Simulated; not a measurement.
**BF2 (charge +1): frequency calculation**

System: BF2, charge +1.
Method: HF/STO-3G, RHF.

The geometry was optimised with HF/STO-3G. Figures and captions count atoms from 1; the log counts them from 0 in places.

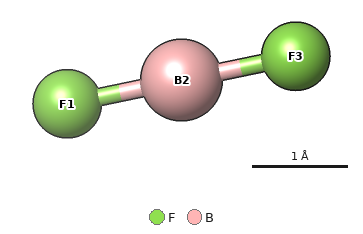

*The structure as given in the input (ball-and-stick view, seen at an oblique angle; atoms are numbered from 1 in the order of the input).*

Input file:
```yaml
crystal:
  periodic: [false, false, false]
  atoms:
    - {symbol: F, position_ang: [0.333763, 1.154537, 0.311482]}
    - {symbol: B, position_ang: [-0.000001, 0.000000, 0.000000]}
    - {symbol: F, position_ang: [-0.333772, -1.154537, -0.311482]}
basis:
  gaussian:
    orbitals: STO-3G
total_charge: 1
hamiltonian:
  xc: hf
phonons:
  temperatures: {t_min: 298.15, t_max: 298.15, t_step: 1}
```

Machine: 1 thread of Intel Xeon (Sapphire Rapids), 64 GiB of memory available, shared host.

Launched with:
```bash
dft run input.yaml --threads 1 --pin off --max-ram 3480MiB --events-out events.jsonl --progress --plain --runs-dir runs
```

Log:
```
Functional definition: HF
  name "HF"
  exchange = exact_x
  correlation = 0
221 factors; integrals over basis functions are off by at most 4.2e-6 eV
mean field evaluation 1: about -5989.8641 eV, gradient 3.5e1 eV
mean field evaluation 2: about -5989.8845 eV, gradient 3.5e1 eV
mean field evaluation 4: about -5993.9522 eV, gradient 8.9e-1 eV
mean field evaluation 8: about -5993.9525 eV, gradient 2.0e-5 eV
mean field -5993.95246515 eV, -220.2736902473 hartree, gradient 8.0e-5 eV, S^2 0.000000; 0 other end points of the search recorded, 0 dependent functions left out
the calculation of the forces begins
reference -5993.95246515 eV, -220.2736902473 hartree; 11, 11 occupied and 4, 4 virtual orbitals, 221 factors
these checks for a lower state are left out or cut short: stability, starts, cluster_reference, orbital_swaps, neighbouring_geometries, increment
221 factors; integrals over basis functions are off by at most 4.2e-6 eV
mean field evaluation 16: about -5993.9525 eV, gradient 2.4e-7 eV
mean field -5993.95246095 eV, -220.2736900930 hartree, gradient 9.0e-7 eV, S^2 0.000000; 0 other end points of the search recorded, 0 dependent functions left out
[... from here on the field's lines of each further geometry are left out, up to the last ...]
the calculation of the forces begins
reference -5993.95222681 eV, -220.2736814885 hartree; 11, 11 occupied and 4, 4 virtual orbitals, 221 factors
these checks for a lower state are left out or cut short: stability, starts, cluster_reference, orbital_swaps, neighbouring_geometries, increment
221 factors; integrals over basis functions are off by at most 4.2e-6 eV
mean field -5993.95222913 eV, -220.2736815737 hartree, gradient 9.5e-7 eV, S^2 0.000000; 0 other end points of the search recorded, 0 dependent functions left out
the calculation of the forces begins
reference -5993.95222913 eV, -220.2736815737 hartree; 11, 11 occupied and 4, 4 virtual orbitals, 221 factors
Total energy: -5993.95246515 eV, -220.2736902473 hartree
Atom 0 at     0.333763     1.154537     0.311482 Å, force     0.000016     0.000057     0.000015 eV/Å
Atom 1 at    -0.000001     0.000000     0.000000 Å, force    -0.000036    -0.000125    -0.000034 eV/Å
Atom 2 at    -0.333772    -1.154537    -0.311482 Å, force     0.000020     0.000068     0.000018 eV/Å
Dipole moment:     0.000000     0.000001     0.000000 e Å
Vibrations: 416.73 416.73 1072.38 2148.90 cm⁻¹, zero-point energy 0.251361 eV
```

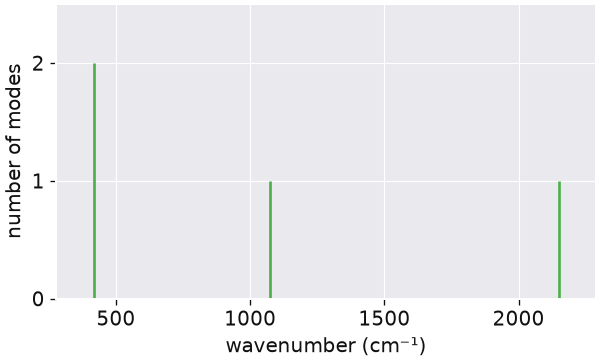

*Harmonic vibrational wavenumbers from the force constants; neighbouring modes closer than 8 cm⁻¹ are counted in one stick.*

4 modes from 417 to 2149 cm⁻¹, none imaginary.

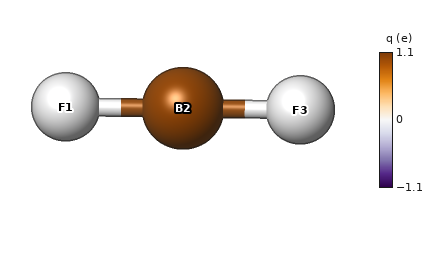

*Mulliken charges, as the colour of each atom (ball-and-stick view, seen at a tilt; atoms are numbered from 1 in the order of the input).*

By element: F 0.00 and B +1.01 e.

Results in brief:

```json
{"quantity": "outcome", "value": "converged"}
{"quantity": "total energy", "value": "−220.273690 hartree"}
{"quantity": "basis functions", "value": "15"}
{"quantity": "largest force", "value": "0.000 eV/Å"}
{"quantity": "zero-point energy", "value": "0.009237 hartree"}
{"quantity": "wavenumbers, lowest and highest", "value": "417 and 2149 cm⁻¹"}
{"quantity": "wall time", "value": "1.7 s"}
{"quantity": "peak memory", "value": "0.085 GiB"}
```
